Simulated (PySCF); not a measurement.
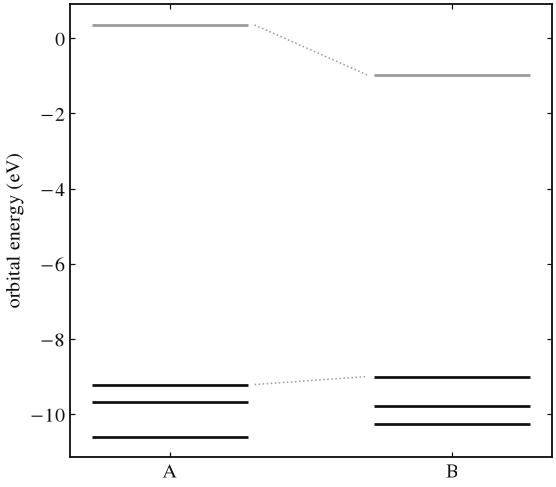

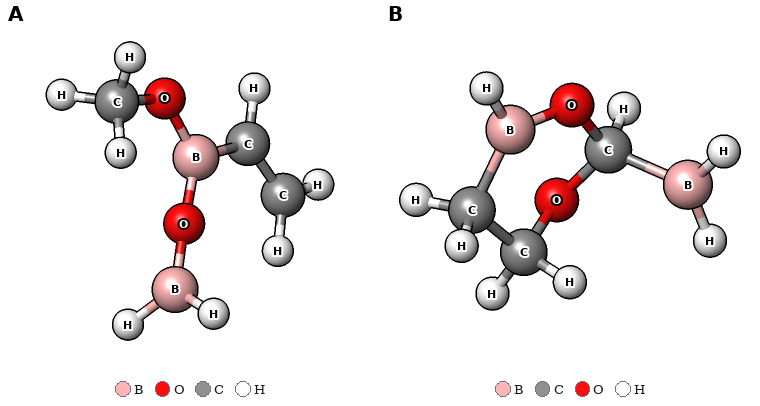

Related molecules: A is C₃H₈B₂O₂, SMILES BOB(C=C)OC; B is C₃H₈B₂O₂, SMILES B[C@@H]1OBCCO1. Frontier orbital energies, CAM-B3LYP/def2-SVPD, PySCF, at a GFN2-xTB geometry (no frequency check); drawn are at most three filled levels and, in grey, the LUMO with any level within 0.03 eV of it; dotted lines join the HOMOs and the LUMOs.

**What does the change do to the frontier levels?**

From A to B the HOMO rises by 0.21 eV and the LUMO falls by 1.33 eV, so the separation goes from 9.57 to 8.02 eV.

Limits of at least one run: empty levels above zero depend strongly on the basis; one conformer of a flexible molecule; the tight-binding geometry is rougher than a DFT one and adds to the error.

Run times: of two timed runs behind this (TDDFT CAM-B3LYP/def2-SVPD; inputs of 15 atoms), the shorter took 19 s of wall time and the longer 21 s, on one thread of AMD EPYC 9B45. The hosts were shared with other jobs.
